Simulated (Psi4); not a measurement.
**CCSD/def2-SVPD (core potential) run of SnH3OF (SMILES [OH][SnH2][F])**

What is the energy change on altering one bond length of SnH3OF at CCSD/def2-SVPD (core potential)? 

Program for the calculation: Psi4 1.11.

2 further runs of the same task are left out: 2 set aside as unsound or not needed.

### 1 Starting point

SnH3OF: 6 atoms, total charge 0, spin state singlet. As SMILES, `[OH][SnH2][F]`. The shape is that of a PBE0-D4/def2-TZVP optimisation. This is one conformer, not always the lowest.

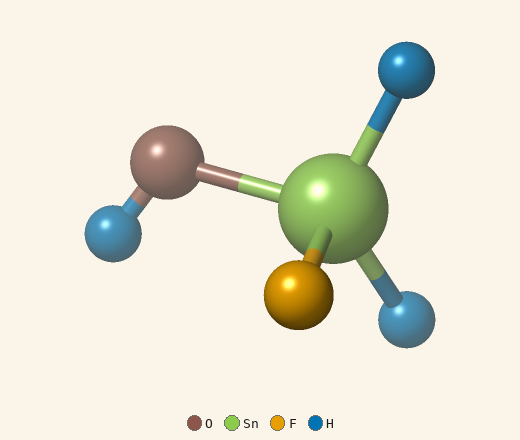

The structure, seen from a chosen angle (oxygen brown, tin green, fluorine amber, hydrogen blue).

### 2 The energy at CCSD/def2-SVPD (core potential)

Input file fh3osn.py:

```python
import psi4

psi4.set_memory(2200000000)
psi4.set_num_threads(1)
psi4.set_output_file('psi4.out', False)

geom = psi4.geometry("""
0 1
O
Sn 1 1.948363
F 2 1.921818 1 105.29803
H 1 0.960012 2 114.00826 3 -61.06827
H 2 1.700645 3 104.31635 1 -117.88762
H 2 1.691663 5 120.78172 3 120.89324
units angstrom
symmetry c1
no_reorient
no_com
""")

options = {'basis': 'def2-SVPD', 'puream': True, 'e_convergence': 1e-09, 'd_convergence': 1e-08, 'scf_type': 'pk', 'num_frozen_docc': 6}
psi4.set_options(options)

result = psi4.energy('ccsd', molecule=geom)
print(f'total energy {result:.8f} hartree = {result * 27.211386:.5f} eV')
```

Started as:

```sh
python fh3osn.py
```

psi4.out:

```text
Psi4 1.11 release

   => Loading Basis Set <=

    Name: DEF2-SVPD
    Role: ORBITAL
    Keyword: BASIS

    !!!  WARNING: ECP capability is in beta. Please check occupations closely.  !!!

         ---------------------------------------------------------
                                   SCF
                              RHF Reference
                        1 Threads,   2098 MiB Core
         ---------------------------------------------------------

  ==> Geometry <==

    Molecular point group: c1
    Full point group: C1

    Geometry (in Angstrom), charge = 0, multiplicity = 1:

       Center              X                  Y                   Z               Mass
    ------------   -----------------  -----------------  -----------------  -----------------
         O           -0.004697766748     0.217649334392    -1.804114250209    15.994914619570
         SN          -0.004697766748     0.217649334392     0.144248749791   119.902201630000
         F           -0.004697766748    -1.636071909500     0.651300990757    18.998403162730
         H            0.762813291732    -0.206594270438    -2.194712738449     1.007825032230
         H            1.451765935173     0.826632335763     0.776741125280     1.007825032230
         H           -1.492565983256     0.873114807673     0.611514080425     1.007825032230

  Running in c1 symmetry.

  Rotational constants: A =      0.35940  B =      0.18687  C =      0.13243 [cm^-1]
  Rotational constants: A =  10774.39522  B =   5602.13583  C =   3970.25720 [MHz]
  Nuclear repulsion =  145.590411261386890

  Charge       = 0
  Multiplicity = 1
  Electrons    = 42
  Nalpha       = 21
  Nbeta        = 21

  ==> Algorithm <==

  SCF Algorithm Type is PK.
  DIIS enabled.
  MOM disabled.
  Fractional occupation disabled.
  Guess Type is SAD.
  Energy threshold   = 1.00e-09
  Density threshold  = 1.00e-08
  Integral threshold = 1.00e-12

  ==> Primary Basis <==

  Basis Set: DEF2-SVPD
    Blend: DEF2-SVPD
    Number of shells: 42
    Number of basis functions: 102
    Number of Cartesian functions: 109
    Spherical Harmonics?: true
    Max angular momentum: 2

  Core potential: DEF2-SVPD
    Number of shells: 4
    Number of ECP primitives: 18
    Number of ECP core electrons: 28
    Max angular momentum: 3

  ==> Integral Setup <==

  Using in-core PK algorithm.
   Calculation information:
      Number of atoms:                   6
      Number of AO shells:              42
      Number of primitives:             73
      Number of atomic orbitals:       109
      Number of basis functions:       102

      Integral cutoff                 1.00e-12
      Number of threads:                 1

  Performing in-core PK
  Using 27599262 doubles for integral storage.
  We computed 399099 shell quartets total.
  Whereas there are 408156 unique shell quartets.

  ==> DiskJK: Disk-Based J/K Matrices <==

    J tasked:                  Yes
    K tasked:                  Yes
    wK tasked:                  No
    Memory [MiB]:             1573
    Schwarz Cutoff:          1E-12

  Minimum eigenvalue in the overlap matrix is 6.3801980289E-04.
  Reciprocal condition number of the overlap matrix is 9.3689631631E-05.
    Using symmetric orthogonalization.

  ==> Pre-Iterations <==

  SCF Guess: Superposition of Atomic Densities via on-the-fly atomic UHF (no occupation information).

   -------------------------
    Irrep   Nso     Nmo
   -------------------------
     A        102     102
   -------------------------
    Total     102     102
   -------------------------

  ==> Iterations <==

                        Total Energy        Delta E     RMS |[F,P]|

   @RHF iter SAD:  -387.15955379918108   -3.87160e+02   0.00000e+00
   @RHF iter   1:  -389.13230684103337   -1.97275e+00   6.31426e-03 ADIIS/DIIS
   @RHF iter   2:  -389.22020279610916   -8.78960e-02   4.43816e-03 ADIIS/DIIS
   @RHF iter   3:  -389.29034107649716   -7.01383e-02   3.69385e-04 ADIIS/DIIS
   @RHF iter   4:  -389.29103216492229   -6.91088e-04   1.06551e-04 ADIIS/DIIS
   @RHF iter   5:  -389.29113394713215   -1.01782e-04   3.81310e-05 DIIS
   @RHF iter   6:  -389.29114580807715   -1.18609e-05   1.57137e-05 DIIS
   @RHF iter   7:  -389.29114856057583   -2.75250e-06   3.40055e-06 DIIS
   @RHF iter   8:  -389.29114876504775   -2.04472e-07   7.08643e-07 DIIS
   @RHF iter   9:  -389.29114877362554   -8.57779e-09   1.75679e-07 DIIS
   @RHF iter  10:  -389.29114877415594   -5.30406e-10   3.75501e-08 DIIS
   @RHF iter  11:  -389.29114877417942   -2.34763e-11   9.73720e-09 DIIS
  Energy and wave function converged.

  ==> Post-Iterations <==

    Orbital Energies [Eh]
    ---------------------

    Doubly Occupied:

       1A    -26.242031     2A    -20.561981     3A     -5.915131
       4A     -4.107001     5A     -4.105610     6A     -4.103804
       7A     -1.507421     8A     -1.396092     9A     -1.373502
      10A     -1.370615    11A     -1.368632    12A     -1.359546
      13A     -1.272259    14A     -0.726095    15A     -0.649562
      16A     -0.610379    17A     -0.607763    18A     -0.571065
      19A     -0.511934    20A     -0.509071    21A     -0.471733

    Virtual:

      22A      0.066723    23A      0.077542    24A      0.080155
      25A      0.101904    26A      0.140589    27A      0.149292
      28A      0.150551    29A      0.165164    30A      0.188575
      31A      0.204395    32A      0.226485    33A      0.239710
      34A      0.248766    35A      0.268382    36A      0.275792
      37A      0.300747    38A      0.319704    39A      0.328734
      40A      0.339900    41A      0.370348    42A      0.384545
      43A      0.397131    44A      0.417403    45A      0.431567
      46A      0.440709    47A      0.466828    48A      0.478132
      49A      0.515026    50A      0.551320    51A      0.557338
      52A      0.575928    53A      0.601976    54A      0.641984
      55A      0.657140    56A      0.721202    57A      0.739272
      58A      0.766947    59A      0.782972    60A      0.784816
      61A      0.827632    62A      0.852866    63A      0.891942
      64A      0.919017    65A      0.961856    66A      1.010590
      67A      1.020585    68A      1.040232    69A      1.137884
      70A      1.175747    71A      1.305496    72A      1.486601
      73A      1.620079    74A      1.730549    75A      1.782784
      76A      1.868286    77A      1.925666    78A      1.953663
      79A      1.970308    80A      1.999168    81A      2.041214
      82A      2.070065    83A      2.154550    84A      2.184087
      85A      2.232102    86A      2.298513    87A      2.362594
      88A      2.634826    89A      3.225541    90A      3.251345
      91A      3.407917    92A      3.411437    93A      3.770270
      94A      3.771875    95A      3.801270    96A      3.813638
      97A      3.831734    98A      4.275472    99A     16.278013
     100A     16.435320   101A     16.564193   102A     52.892755

    Final Occupation by Irrep:
              A
    DOCC [    21 ]
    NA   [    21 ]
    NB   [    21 ]

  @RHF Final Energy:  -389.29114877417942

   => Energetics <=

    Nuclear Repulsion Energy =            145.5904112613868904
    One-Electron Energy =                -911.0806649560872756
    Two-Electron Energy =                 376.1991049205209947
    Total Energy =                       -389.2911487741794190

Computation Completed

Properties will be evaluated at   0.000000,   0.000000,   0.000000 [a0]

Properties computed using the SCF density matrix

 Multipole Moments:

 ------------------------------------------------------------------------------------
     Multipole            Electronic (a.u.)      Nuclear  (a.u.)        Total (a.u.)
 ------------------------------------------------------------------------------------

 L = 1.  Multiply by 2.5417464519 to convert [e a0] to [Debye]
 Dipole X            :         -0.5579805            1.0181851            0.4602045
 Dipole Y            :         13.6068607          -12.6649715            0.9418893
 Dipole Z            :         11.9886005          -11.7242202            0.2643803
 Magnitude           :                                                    1.0811293

 ------------------------------------------------------------------------------------

	total time  =          2 seconds =       0.03 minutes
 MINTS: Wrapper to libmints.

   Calculation information:
      Number of threads:                 1
      Number of atoms:                   6
      Number of AO shells:              42
      Number of SO shells:              42
      Number of primitives:             73
      Number of atomic orbitals:       109
      Number of basis functions:       102

      Number of irreps:                  1
      Integral cutoff                 1.00e-12
      Number of functions per irrep: [ 102 ]

 OEINTS: Overlap, kinetic, potential, dipole, and quadrupole integrals
         stored in file 35.

      Computing two-electron integrals...done
      Computed 10900120 non-zero two-electron integrals.
        Stored in file 33.

	Wfn Parameters:
	--------------------
	Wavefunction         = CCSD
	Number of irreps     = 1
	Number of MOs        = 102
	Number of active MOs = 96
	AO-Basis             = NONE
	Semicanonical        = false
	Reference            = RHF
	Print Level          = 1

	IRREP	# MOs	# FZDC	# DOCC	# SOCC	# VIRT	# FZVR
	-----	-----	------	------	------	------	------
	 A	   102	    6	    15	    0	    81	    0
	Transforming integrals...
	IWL integrals will be deleted.
	(OO|OO)...
	Presorting SO-basis two-electron integrals.
	Sorting File: SO Ints (nn|nn) nbuckets = 1
	Constructing frozen core operators
	Starting first half-transformation.
	Sorting half-transformed integrals.
	First half integral transformation complete.
	Starting second half-transformation.
	Two-electron integral transformation complete.
	(OO|OV)...
	Starting second half-transformation.
	Two-electron integral transformation complete.
	(OO|VV)...
	Starting second half-transformation.
	Two-electron integral transformation complete.
	(OV|OO)...
	Starting first half-transformation.
	Sorting half-transformed integrals.
	First half integral transformation complete.
	Starting second half-transformation.
	Two-electron integral transformation complete.
	(OV|OV)...
	Starting second half-transformation.
	Two-electron integral transformation complete.
	(OV|VV)...
	Starting second half-transformation.
	Two-electron integral transformation complete.
	(VV|OO)...
	Starting first half-transformation.
	Sorting half-transformed integrals.
	First half integral transformation complete.
	Starting second half-transformation.
	Two-electron integral transformation complete.
	(VV|OV)...
	Starting second half-transformation.
	Two-electron integral transformation complete.
	(VV|VV)...
	Starting second half-transformation.
	Two-electron integral transformation complete.
	Frozen core energy     =   -346.12116162875043

	Size of irrep 0 of <ab|cd> integrals:     43.047 (MW) /    344.374 (MB)
	Total:                                    43.047 (MW) /    344.374 (MB)

	Size of irrep 0 of <ia|bc> integrals:      7.972 (MW) /     63.773 (MB)
	Total:                                     7.972 (MW) /     63.773 (MB)

	Size of irrep 0 of tijab amplitudes:       1.476 (MW) /     11.810 (MB)
	Total:                                     1.476 (MW) /     11.810 (MB)

	Nuclear Rep. energy          =    145.59041126138689
	SCF energy                   =   -389.29114877417942
	One-electron energy          =   -348.90945943593761
	Two-electron energy          =    160.14906102912011
	Reference energy             =   -389.29114877418101

	total time  =          9 seconds =       0.15 minutes
            **************************
            *                        *
            *        CCENERGY        *
            *                        *
            **************************

    Nuclear Rep. energy (wfn)     =  145.590411261386890
    SCF energy          (wfn)     = -389.291148774179419
    Reference energy    (file100) = -389.291148774181011

    Input parameters:
    -----------------
    Wave function   =     CCSD
    Reference wfn   =     RHF
    Brueckner       =     No
    Memory (Mbytes) =     2200.0
    Maxiter         =     50
    R_Convergence   =     1.0e-07
    E_Convergence   =     1.0e-09
    Restart         =     Yes
    DIIS            =     Yes
    AO Basis        =     NONE
    ABCD            =     NEW
    Cache Level     =     2
    Cache Type      =     LOW
    Print Level     =     1
    Num. of threads =     1
    # Amps to Print =     10
    Print MP2 Amps? =     No
    Analyze T2 Amps =     No
    Print Pair Ener =     No
    Local CC        =     No
    SCS-MP2         =     False
    SCSN-MP2        =     False
    SCS-CCSD        =     False

MP2 correlation energy -0.5302213566174605
                Solving CC Amplitude Equations
                ------------------------------
  Iter             Energy              RMS        T1Diag      D1Diag    New D1Diag    D2Diag
  ----     ---------------------    ---------   ----------  ----------  ----------   --------
     0        -0.530221356617461    0.000e+00    0.000000    0.000000    0.000000    0.125672
     1        -0.529236342200024    8.430e-02    0.011880    0.034458    0.034458    0.138821
     2        -0.543963759847631    3.096e-02    0.011119    0.031805    0.031805    0.146799
     3        -0.548649813133903    1.384e-02    0.013352    0.038882    0.038882    0.152893
     4        -0.548494902786025    2.916e-03    0.013720    0.040210    0.040210    0.153531
     5        -0.548454492438026    1.303e-03    0.013852    0.040778    0.040778    0.153625
     6        -0.548488957242205    4.304e-04    0.013904    0.041044    0.041044    0.153665
     7        -0.548486623103506    1.610e-04    0.013916    0.041116    0.041116    0.153673
     8        -0.548482215499865    5.855e-05    0.013917    0.041135    0.041135    0.153675
     9        -0.548482934722388    2.017e-05    0.013918    0.041140    0.041140    0.153677
    10        -0.548482583836865    8.509e-06    0.013918    0.041141    0.041141    0.153677
    11        -0.548482397113713    3.125e-06    0.013918    0.041140    0.041140    0.153677
    12        -0.548482342149727    1.116e-06    0.013918    0.041140    0.041140    0.153677
    13        -0.548482317539950    4.666e-07    0.013917    0.041140    0.041140    0.153677
    14        -0.548482301624243    1.617e-07    0.013917    0.041140    0.041140    0.153677
    15        -0.548482300838197    7.153e-08    0.013917    0.041140    0.041140    0.153677
    16        -0.548482301447766    3.162e-08    0.013917    0.041140    0.041140    0.153677

    Iterations converged.

    Largest TIA Amplitudes:
             10   8         0.0150385067
             12   2         0.0144188598
             13   8         0.0139074581
              9   4        -0.0136178263
             10   1         0.0131902490
              8   2         0.0127478554
              7   3         0.0121913258
              7   9         0.0114651335
             11   1         0.0114182717
             11   2        -0.0110421262

    Largest TIjAb Amplitudes:
     14  14   3   3        -0.0323733853
      9   9  52  52        -0.0242073288
     10  10  53  53        -0.0222220589
     13  13  50  50        -0.0206996065
     14  14   3   9        -0.0204985944
     14  14   9   3        -0.0204985944
     14  14   9   9        -0.0159194240
      9  10  52  53        -0.0153390409
     10   9  53  52        -0.0153390409
     14  14   3  12         0.0131919473

    SCF energy       (wfn)                    = -389.291148774179419
    Reference energy (file100)                = -389.291148774181011

    Opposite-spin MP2 correlation energy      =   -0.391093255660152
    Same-spin MP2 correlation energy          =   -0.139128100957309
    Singles MP2 correlation energy            =   -0.000000000000000
    MP2 correlation energy                    =   -0.530221356617461
      * MP2 total energy                      = -389.821370130798471

    Opposite-spin CCSD correlation energy     =   -0.424845375911760
    Same-spin CCSD correlation energy         =   -0.123636925536005
    Singles CCSD correlation energy           =    0.000000000000000
    CCSD correlation energy                   =   -0.548482301447766
      * CCSD total energy                     = -389.839631075628802
```

Standard output:

```text
total energy -389.83963108 hartree = -10608.07668 eV
```

Run time: 46 s. Hardware: 1 thread of AMD EPYC 7R43 (Zen 3), shared host; peak memory 0.85 GiB.

(Part 1 of 2 ends here.)
